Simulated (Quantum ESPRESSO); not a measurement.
**The (001) face of hcp Ti (7-atom slab): surface electronic structure**

How far below the vacuum do the levels of the (001) face of hcp Ti (7-atom slab) lie, and where along the normal do they sit?

Main program and level: Quantum ESPRESSO 7.5; DFT, PBEsol, plane waves, ultrasoft GBRV pseudopotentials, scalar-relativistic.

### Step 1. The structure

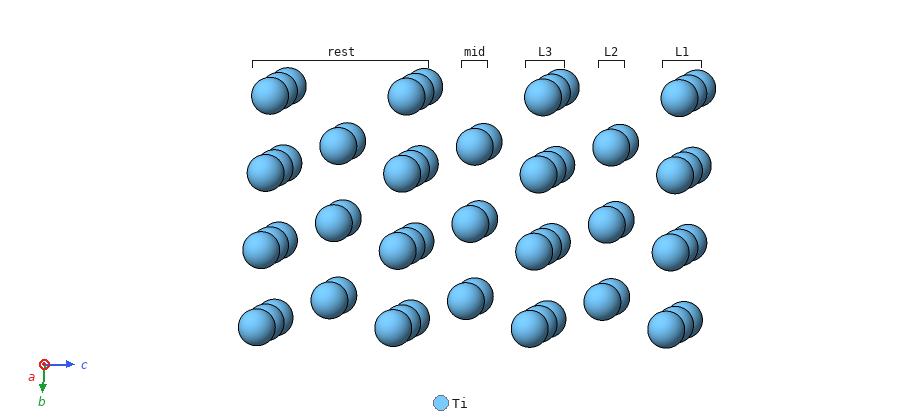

The starting structure, seen from the side, with the c axis across the page (titanium blue). 2×3×1 cells are drawn. Some periodic images of atoms are drawn too.

The cell holds 7 atoms: 7 Ti. Its edges and angles: a = 2.951 Å, b = 2.951 Å, c = 28.050 Å, α = 90.0°, β = 90.0°, γ = 60.0°. It derives from Ti. How the cell was made: stoichiometric; both faces alike; layers: 7. Regions: L1, 1 atom (1 Ti); L2, 1 atom (1 Ti); L3, 1 atom (1 Ti); mid, 1 atom (1 Ti); rest, 3 atoms (3 Ti). Vacuum lies along c.

As a file:

```cif
data_structure
_symmetry_space_group_name_H-M 'P 1'
_symmetry_Int_Tables_number 1
_cell_length_a 2.9510
_cell_length_b 2.9510
_cell_length_c 28.0497
_cell_angle_alpha 90.000
_cell_angle_beta 90.000
_cell_angle_gamma 60.000
_cell_volume 211.54
loop_
_atom_site_label
_atom_site_type_symbol
_atom_site_fract_x
_atom_site_fract_y
_atom_site_fract_z
_atom_site_occupancy
Ti1 Ti 0.00000 0.00000 0.75044 1
Ti2 Ti 0.66667 0.66667 0.66696 1
Ti3 Ti 0.00000 0.00000 0.58348 1
Ti4 Ti 0.66667 0.66667 0.50000 1
Ti5 Ti 0.00000 0.00000 0.41652 1
Ti6 Ti 0.66667 0.66667 0.33304 1
Ti7 Ti 0.00000 0.00000 0.24956 1
```

### Step 2. Relaxing the atoms

The cut or typed positions aren't at rest, and spectra shift with geometry, so the relaxation comes first. 3 atoms are held to stand for the bulk.

File relax.in:

```
&control
  calculation = 'relax'
  prefix = 'pes'
  outdir = './tmp'
  pseudo_dir = './pp'
  tprnfor = .true.
  nstep = 45
  forc_conv_thr = 0.00117
/
&system
  ibrav = 0
  nat = 7
  ntyp = 1
  ecutwfc = 40.0
  ecutrho = 200.0
  occupations = 'smearing'
  nbnd = 50
  smearing = 'fd'
  degauss = 0.00367
/
&electrons
  conv_thr = 4.2e-08
  mixing_beta = 0.3
  electron_maxstep = 120
  mixing_mode = 'local-TF'
/
&ions
/
ATOMIC_SPECIES
Ti 47.8670 ti_pbesol_v1.4.uspp.F.UPF
CELL_PARAMETERS angstrom
 2.951000000 0.000000000 0.000000000
 1.475500000 2.555640967 0.000000000
 0.000000000 0.000000000 28.049711000
ATOMIC_POSITIONS crystal
Ti 0.000000000 0.000000000 0.750443062
Ti 0.666666667 0.666666667 0.666962041
Ti 0.000000000 0.000000000 0.583481021 0 0 0
Ti 0.666666667 0.666666667 0.500000000 0 0 0
Ti 0.000000000 0.000000000 0.416518979 0 0 0
Ti 0.666666667 0.666666667 0.333037959
Ti 0.000000000 0.000000000 0.249556938
K_POINTS automatic
12 12 1 0 0 0
```

Command:

```
OMP_NUM_THREADS=1 mpirun -n 4 pw.x -nk 4 -in relax.in > relax.out
```

Output:

```text
Program PWSCF v.7.5 starts

     This program is part of the open-source Quantum ESPRESSO suite
     for quantum simulation of materials; please cite
         "P. Giannozzi et al., J. Phys.:Condens. Matter 21 395502 (2009);
         "P. Giannozzi et al., J. Phys.:Condens. Matter 29 465901 (2017);
         "P. Giannozzi et al., J. Chem. Phys. 152 154105 (2020);
          URL
     in publications or presentations arising from this work. More details at

     Parallel version (MPI & OpenMP), running on       4 processor cores
     Number of MPI processes:                 4
     Threads/MPI process:                     1

     MPI processes distributed on     1 nodes
     848 MiB available memory on the printing compute node when the environment starts

     Current dimensions of program PWSCF are:
     Max number of different atomic species (ntypx) = 10
     Max number of k-points (npk) =  40000
     Max angular momentum in pseudopotentials (lmaxx) =  4
     Message from routine setup:
     using ibrav=0 with symmetry is DISCOURAGED, use correct ibrav instead

     K-points division:     npool     =       4
     Subspace diagonalization in iterative solution of the eigenvalue problem:
     a serial algorithm will be used

     G-vector sticks info
     --------------------
     sticks:   dense  smooth     PW     G-vecs:    dense   smooth      PW
     Sum         433     349    109                68387    48921    8929

     Using Slab Decomposition

     bravais-lattice index     =            0
     lattice parameter (alat)  =       5.5766  a.u.
     unit-cell volume          =    1427.5589 (a.u.)^3
     number of atoms/cell      =            7
     number of atomic types    =            1
     number of electrons       =        84.00
     number of Kohn-Sham states=           50
     kinetic-energy cutoff     =      40.0000  Ry
     charge density cutoff     =     200.0000  Ry
     scf convergence threshold =      4.2E-08
     mixing beta               =       0.3000
     number of iterations used =            8  local-TF  mixing
     energy convergence thresh.=      1.0E-04
     force convergence thresh. =      1.2E-03
     Exchange-correlation= SLA  PW   PSX  PSC
                           (   1   4  10   8   0   0   0)
     nstep                     =           45

     celldm(1)=   5.576582  celldm(2)=   0.000000  celldm(3)=   0.000000
     celldm(4)=   0.000000  celldm(5)=   0.000000  celldm(6)=   0.000000

     crystal axes: (cart. coord. in units of alat)
               a(1) = (   1.000000   0.000000   0.000000 )
               a(2) = (   0.500000   0.866025   0.000000 )
               a(3) = (   0.000000   0.000000   9.505155 )

     reciprocal axes: (cart. coord. in units 2 pi/alat)
               b(1) = (  1.000000 -0.577350  0.000000 )
               b(2) = (  0.000000  1.154701  0.000000 )
               b(3) = (  0.000000  0.000000  0.105206 )

     PseudoPot. # 1 for Ti read from file:
     ./pp/ti_pbesol_v1.4.uspp.F.UPF
     Pseudo is Ultrasoft + core correction, Zval = 12.0
     Generated by new atomic code, or converted to UPF format
     Using radial grid of  851 points,  6 beta functions with:
                l(1) =   0
                l(2) =   0
                l(3) =   1
                l(4) =   1
                l(5) =   2
                l(6) =   2
     Q(r) pseudized with  6 coefficients,  rinner =    1.000   1.000   1.000
                                                       1.000   1.000

     atomic species   valence    mass     pseudopotential
     Ti               12.00    47.86700     Ti( 1.00)

     12 Sym. Ops. (no inversion) found

   Cartesian axes

     site n.     atom                  positions (alat units)
         1        Ti     tau(   1) = (   0.0000000   0.0000000   7.1330773  )
         2        Ti     tau(   2) = (   1.0000000   0.5773503   6.3395773  )
         3        Ti     tau(   3) = (   0.0000000   0.0000000   5.5460773  )
         4        Ti     tau(   4) = (   1.0000000   0.5773503   4.7525773  )
         5        Ti     tau(   5) = (   0.0000000   0.0000000   3.9590773  )
         6        Ti     tau(   6) = (   1.0000000   0.5773503   3.1655773  )
         7        Ti     tau(   7) = (   0.0000000   0.0000000   2.3720773  )

     number of k points=    19  Fermi-Dirac smearing, width (Ry)=  0.0037
                       cart. coord. in units 2pi/alat
        k(    1) = (   0.0000000   0.0000000   0.0000000), wk =   0.0138889
        k(    2) = (   0.0000000   0.0962250   0.0000000), wk =   0.0833333
        k(    3) = (   0.0000000   0.1924501   0.0000000), wk =   0.0833333
        k(    4) = (   0.0000000   0.2886751   0.0000000), wk =   0.0833333
        k(    5) = (   0.0000000   0.3849002   0.0000000), wk =   0.0833333
        k(    6) = (   0.0000000   0.4811252   0.0000000), wk =   0.0833333
        k(    7) = (   0.0000000  -0.5773503   0.0000000), wk =   0.0416667
        k(    8) = (   0.0833333   0.1443376   0.0000000), wk =   0.0833333
        k(    9) = (   0.0833333   0.2405626   0.0000000), wk =   0.1666667
        k(   10) = (   0.0833333   0.3367877   0.0000000), wk =   0.1666667
        k(   11) = (   0.0833333   0.4330127   0.0000000), wk =   0.1666667
        k(   12) = (   0.0833333  -0.6254628   0.0000000), wk =   0.1666667
        k(   13) = (   0.1666667   0.2886751   0.0000000), wk =   0.0833333
        k(   14) = (   0.1666667   0.3849002   0.0000000), wk =   0.1666667
        k(   15) = (   0.1666667  -0.6735753   0.0000000), wk =   0.1666667
        k(   16) = (   0.1666667  -0.5773503   0.0000000), wk =   0.0833333
        k(   17) = (   0.2500000  -0.7216878   0.0000000), wk =   0.0833333
        k(   18) = (   0.2500000  -0.6254628   0.0000000), wk =   0.1666667
        k(   19) = (   0.3333333  -0.5773503   0.0000000), wk =   0.0277778

     Dense  grid:    68387 G-vectors     FFT dimensions: (  25,  25, 240)

     Smooth grid:    48921 G-vectors     FFT dimensions: (  24,  24, 216)

     Estimated max dynamical RAM per process >     133.39 MB

     Estimated total dynamical RAM >     483.49 MB

     Check: negative core charge=   -0.000005

     Initial potential from superposition of free atoms

     starting charge      76.9997, renormalised to      84.0000

     negative rho (up, down):  1.586E-02 0.000E+00
     Starting wfcs are   70 randomized atomic wfcs

     total cpu time spent up to now is        1.9 secs

     per-process dynamical memory:    72.7 Mb

     Self-consistent Calculation

     iteration #  1     ecut=    40.00 Ry     beta= 0.30
     Davidson diagonalization with overlap
[...]
c_bands:  1 eigenvalues not converged
[...]
End of self-consistent calculation

[...]
k = 0.0000-0.5774 0.0000 (  6096 PWs)   bands (ev):

[...]
-26.7
[... cut ...]
 up to now is      879.5 secs

[...]
total energy              =    -833.86714538 Ry
     estimated scf accuracy    <       0.00000047 Ry

     iteration # 20     ecut=    40.00 Ry     beta= 0.30
     Davidson diagonalization with overlap
     ethr =  5.59E-10,  avg # of iterations =  4.3

[...]
total energy              =    -833.86714545 Ry
     estimated scf accuracy    <       0.00000020 Ry

     iteration # 21     ecut=    40.00 Ry     beta= 0.30
     Davidson diagonalization with overlap
     ethr =  2.34E-10,  avg # of iterations =  2.1

[...]
total cpu time spent up to now is      934.7 secs

     total energy              =    -833.86714546 Ry
     estimated scf accuracy    <       0.00000002 Ry

     iteration # 22     ecut=    40.00 Ry     beta= 0.30
     Davidson diagonalization with overlap
     ethr =  2.76E-11,  avg # of iterations =  5.6

     negative rho (up, down):  6.994E-03 0.000E+00

     total cpu time spent up to now is      939.2 secs

     total energy              =    -833.86714546 Ry
     estimated scf accuracy    <       0.00000001 Ry

     iteration # 23     ecut=    40.00 Ry     beta= 0.30
     Davidson diagonalization with overlap
     ethr =  1.39E-11,  avg # of iterations =  3.0

     negative rho (up, down):  6.995E-03 0.000E+00

     total cpu time spent up to now is      942.5 secs

     End of self-consistent calculation

[...]
k = 0.0000 0.3849 0.0000 (  6092 PWs)   bands (ev):

[...]
k = 0.0000 0.4811 0.0000 (  6092 PWs)   bands (ev):

[...]
k = 0.0000-0.5774 0.0000 (  6096 PWs)   bands (ev):

[...]
k = 0.0833 0.1443 0.0000 (  6143 PWs)   bands (ev):

[...]
k = 0.0833 0.2406 0.0000 (  6139 PWs)   bands (ev):

[...]
k = 0.0833 0.3368 0.0000 (  6102 PWs)   bands (ev):

[...]
k = 0.0833 0.4330 0.0000 (  6075 PWs)   bands (ev):

[...]
k = 0.0833-0.6255 0.0000 (  6090 PWs)   bands (ev):

[...]
7.0202   7.0262

          k = 0.1667 0.2887 0.0000 (  6107 PWs)   bands (ev):

[...]
6.7128   6.9414

          k = 0.1667 0.3849 0.0000 (  6089 PWs)   bands (ev):

[...]
6.7241   6.7721

          k = 0.1667-0.6736 0.0000 (  6071 PWs)   bands (ev):

[...]
6.6202   6.6284

          k = 0.1667-0.5774 0.0000 (  6064 PWs)   bands (ev):

[...]
6.6808   6.7002

          k = 0.2500-0.7217 0.0000 (  6074 PWs)   bands (ev):

[...]
6.5181   6.5636

          k = 0.2500-0.6255 0.0000 (  6071 PWs)   bands (ev):

[...]
4.2562   4.3094   4.4776   4.5837   4.6845   4.8304   4.8913   5.1345
     5.3020   5.5368   5.7515   5.8163   5.9478   6.0232   6.0798   6.1478
     6.3311   6.3544

          k = 0.3333-0.5774 0.0000 (  6060 PWs)   bands (ev):

   -50.6909 -50.6909 -50.6498 -50.6177 -50.6177 -50.4990 -50.4990 -27.2872
   -27.2762 -27.2761 -27.2634 -27.2159 -27.2158 -27.2124 -27.2103 -27.1776
   -27.1004 -27.0946 -27.0597 -27.0329 -26.9657 -26.9553 -26.9285 -26.9254
   -26.8450 -26.8301 -26.7929 -26.7857   4.1784   4.2158   4.3861   4.4818
     4.5299   4.5372   4.5809   4.6102   4.6570   4.6677   4.6790   5.0371
     5.0830   5.6665   5.7829   5.8079   5.9525   5.9657   5.9674   5.9983
     6.1580   6.1789

     the Fermi energy is     5.8460 ev

!    total energy              =    -833.86714546 Ry
     estimated scf accuracy    <          2.6E-10 Ry
     smearing contrib. (-TS)   =      -0.00606705 Ry
     internal energy E=F+TS    =    -833.86107841 Ry

     The total energy is F=E-TS. E is the sum of the following terms:
     one-electron contribution =   -5617.08312053 Ry
     hartree contribution      =    2813.11134717 Ry
     xc contribution           =    -124.88725163 Ry
     ewald contribution        =    2094.99794658 Ry

     convergence has been achieved in  23 iterations

     negative rho (up, down):  6.995E-03 0.000E+00

     Forces acting on atoms (cartesian axes, Ry/au):

     atom    1 type  1   force =     0.00000000   -0.00000000   -0.00470519
     atom    2 type  1   force =     0.00000000   -0.00000000   -0.00108984
     atom    3 type  1   force =    -0.00000000   -0.00000000   -0.00712646
     atom    4 type  1   force =     0.00000000    0.00000000    0.00000000
     atom    5 type  1   force =     0.00000000    0.00000000    0.00712646
     atom    6 type  1   force =     0.00000000    0.00000000    0.00108984
     atom    7 type  1   force =     0.00000000   -0.00000000    0.00470519

     Total force =     0.006830     Total SCF correction =     0.000053
     Energy error            =      5.5E-04 Ry
     Gradient error          =      4.7E-03 Ry/Bohr

     number of scf cycles    =  11
     number of bfgs steps    =  10

     energy             old  =    -833.8665953953 Ry
     energy             new  =    -833.8671454628 Ry

     CASE: energy            _new < energy            _old

     new trust radius        =       0.0602298303 bohr
     new conv_thr            =       0.0000000017 Ry

ATOMIC_POSITIONS (crystal)
Ti               0.0000000000        0.0000000000        0.7429359014
Ti               0.6666666670        0.6666666670        0.6670389083
Ti               0.0000000000        0.0000000000        0.5834810210    0   0   0
Ti               0.6666666670        0.6666666670        0.5000000000    0   0   0
Ti               0.0000000000        0.0000000000        0.4165189790    0   0   0
Ti               0.6666666670        0.6666666670        0.3329610917
Ti              -0.0000000000        0.0000000000        0.2570640986

     XML data file
     NEW-OLD atomic charge density approx. for the potential

     Check: negative core charge=   -0.000005

     negative rho (up, down):  7.935E-03 0.000E+00

     total cpu time spent up to now is      943.2 secs

     per-process dynamical memory:    96.2 Mb

     Self-consistent Calculation

     iteration #  1     ecut=    40.00 Ry     beta= 0.30
     Davidson diagonalization with overlap
     c_bands:  2 eigenvalues not converged
     c_bands:  5 eigenvalues not converged
     c_bands:  4 eigenvalues not converged
     c_bands:  2 eigenvalues not converged
     ethr =  1.00E-06,  avg # of iterations = 19.4

     negative rho (up, down):  6.311E-03 0.000E+00

     total cpu time spent up to now is      956.3 secs

     total energy              =    -833.77604316 Ry
     estimated scf accuracy    <      11.27291014 Ry

     iteration #  2     ecut=    40.00 Ry     beta= 0.30
     Davidson diagonalization with overlap
     ethr =  1.00E-02,  avg # of iterations =  1.0

     negative rho (up, down):  5.926E-03 0.000E+00

     total cpu time spent up to now is      959.4 secs

     total energy              =    -833.84962049 Ry
     estimated scf accuracy    <       0.34480172 Ry

     iteration #  3     ecut=    40.00 Ry     beta= 0.30
     Davidson diagonalization with overlap
     ethr =  4.10E-04,  avg # of iterations =  4.0

     negative rho (up, down):  5.909E-03 0.000E+00

     total cpu time spent up to now is      963.1 secs

     total energy              =    -833.86493912 Ry
     estimated scf accuracy    <       0.07294816 Ry

     iteration #  4     ecut=    40.00 Ry     beta= 0.30
     Davidson diagonalization with overlap
     ethr =  8.68E-05,  avg # of iterations =  6.5

     negative rho (up, down):  5.892E-03 0.000E+00

     total cpu time spent up to now is      967.3 secs

     total energy              =    -833.86066310 Ry
     estimated scf accuracy    <
```

It took 21 min on 4 MPI ranks of Arm Neoverse V1, shared host; 86 min of CPU time.

The steps of the relaxation:

```csv
step,energy less that of the first step (eV),largest force (eV/Å)
1,0.0000,0.8120
2,-0.0409,0.7673
3,-0.0814,0.7003
4,-0.1315,0.5698
5,-0.1782,0.3141
6,-0.1885,0.2350
7,-0.1906,0.1873
8,-0.1933,0.1557
9,-0.1973,0.1261
10,-0.2032,0.1394
11,-0.2107,0.1832
12,-0.2175,0.2486
13,-0.2207,0.3160
14,-0.2213,0.3425
15,-0.2214,0.3393
```

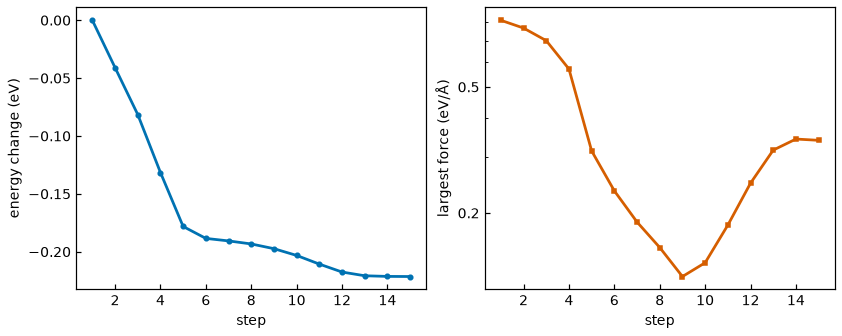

Energy and largest force along the relaxation.

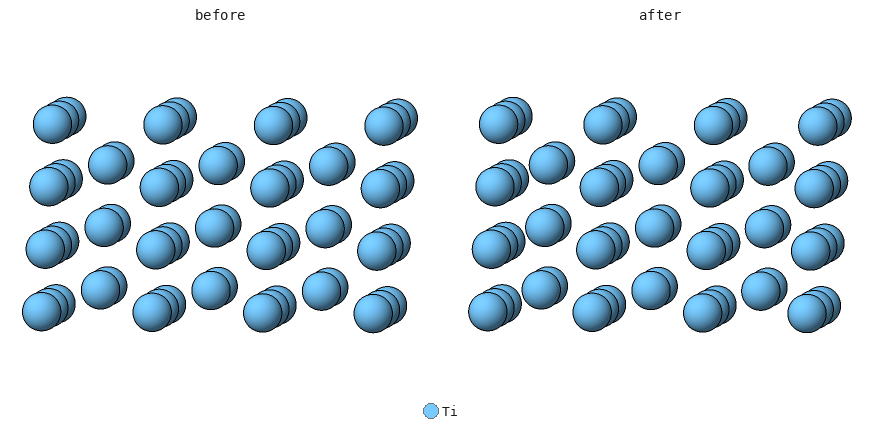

The structure before and after the relaxation, drawn at the same scale.

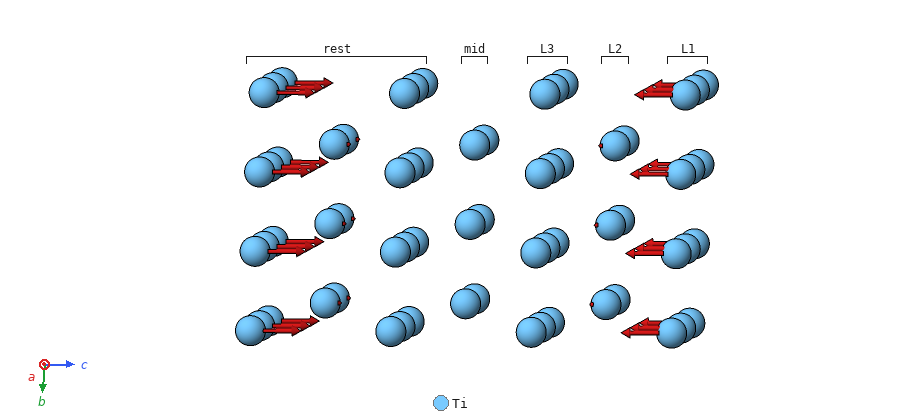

Displacements in the relaxation, exaggerated; the longest in the cell stands for 0.26 Å. 2×3×1 cells are drawn. Some periodic images of atoms are drawn too.

The atoms that moved most (Å):

```csv
atom,dx,dy,dz,length
Ti7,0.000,0.000,0.261,0.261
Ti1,0.000,0.000,-0.261,0.261
Ti6,0.000,0.000,0.030,0.030
Ti2,0.000,0.000,-0.030,0.030
```

The relaxed structure:

```cif
data_structure
_symmetry_space_group_name_H-M 'P 1'
_symmetry_Int_Tables_number 1
_cell_length_a 2.9510
_cell_length_b 2.9510
_cell_length_c 28.0497
_cell_angle_alpha 90.000
_cell_angle_beta 90.000
_cell_angle_gamma 60.000
_cell_volume 211.54
loop_
_atom_site_label
_atom_site_type_symbol
_atom_site_fract_x
_atom_site_fract_y
_atom_site_fract_z
_atom_site_occupancy
Ti1 Ti 0.00000 0.00000 0.74114 1
Ti2 Ti 0.66667 0.66667 0.66589 1
Ti3 Ti 0.00000 0.00000 0.58348 1
Ti4 Ti 0.66667 0.66667 0.50000 1
Ti5 Ti 0.00000 0.00000 0.41652 1
Ti6 Ti 0.66667 0.66667 0.33411 1
Ti7 Ti 0.00000 0.00000 0.25886 1
```

Numbers from this step:

```yaml
free_energy: -11345.3512 eV
fermi_energy: 5.831 eV
```

The relaxation ends 32 meV an atom lower, with a reported largest force of 0.34 eV/Å.

(Part 1 of 3 ends here.)

[Logs are printed without paths, hosts, clocks, repeated set-up lines and the standing remarks that a program may print on its own settings, such as how far it seeks lower states.]

[Hosts, paths, dates, database ids (printed as entryN), source tags and the programs' standing remarks are cut or masked in the printed files.]

[Maps of the electrostatic potential energy from the unnamed code leave out the sawtooth potential of an applied field or a dipole correction, so their vacuum need not be flat; work functions include it.]
